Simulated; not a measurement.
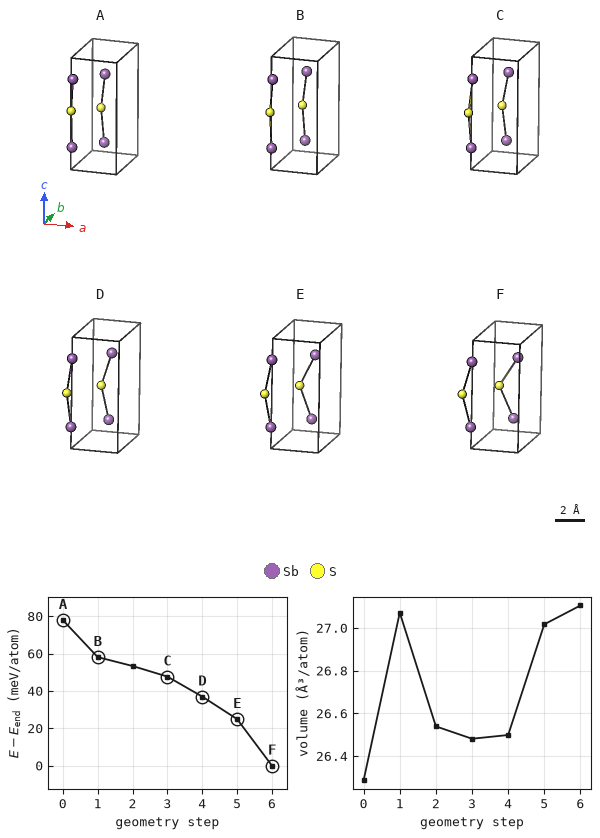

Frames of a relaxation of crystalline Sb2S (a generated structure, set up in P1) (coarse preliminary run), marked on the history of the run. The picture is a ball-and-stick view of the cell of the calculation, seen slightly off an axis.

These are results of DFT PBE, scalar-relativistic, plane waves, PAW, not measurements. Settings: plane-wave cutoff 420 eV; k-point mesh 6 × 4 × 4; occupations gaussian; smearing width 0.2 eV; no spin polarisation; cell and atoms relaxed; force threshold 0.025 eV/Å; at most 60 steps.

### Describe the path.

The run was cut off at its time limit before the relaxation converged, so the last structure is only a point on the way. A Sb atom moves most relative to the cell: 0.76 Å roughly along +a. Largest moves by element: Sb 0.76 Å, S 0.74 Å. The volume changes by +3.1 %, with a 3.345 → 3.448 Å (+3.1 %), b 5.805 → 5.973 Å (+2.9 %), c 8.129 → 7.897 Å (−2.8 %), α 89.6° → 90.2°, β 92.2° → 89.9°, γ 90.5° → 90.2°. Some distances before and after: S–Sb 4.015 → 3.021 Å, S–Sb 2.637 → 2.437 Å, S–Sb 2.331 → 2.507 Å, S–Sb 2.457 → 2.552 Å. Bond angles that change, for instance: Sb–S–Sb 168.5° → 122.7°, Sb–S–Sb 174.1° → 148.7°. The space group stays P1 (No. 1). After 6 geometry steps the energy has fallen by 78.0 meV per atom. The largest force component goes from 1.3 to 0.54 eV/Å. Pressure: 1.61 GPa at the start and 0.06 GPa at the end. Cost: 9.4 min on 1 thread of Intel(R) Xeon(R) Processor @ 2.50GHz (Skylake/Cascade Lake), on a shared host, peak memory 0.55 GiB. From step 0 to 1: an S atom moves most (0.20 Å), volume +3.0 %, energy −19.8 meV per atom. From step 1 to 3: a Sb atom moves most (0.15 Å), volume −2.2 %, energy −10.4 meV per atom. From step 3 to 4: a Sb atom moves most (0.20 Å), energy −10.7 meV per atom. From step 4 to 5: a Sb atom moves most (0.20 Å), volume +2.0 %, energy −12.1 meV per atom. From step 5 to 6: Sb and S atoms move most (0.20 Å), volume +0.3 %, energy −24.9 meV per atom.

Limits of the set-up: layers or molecules are held without a dispersion correction, so their spacing is unreliable.
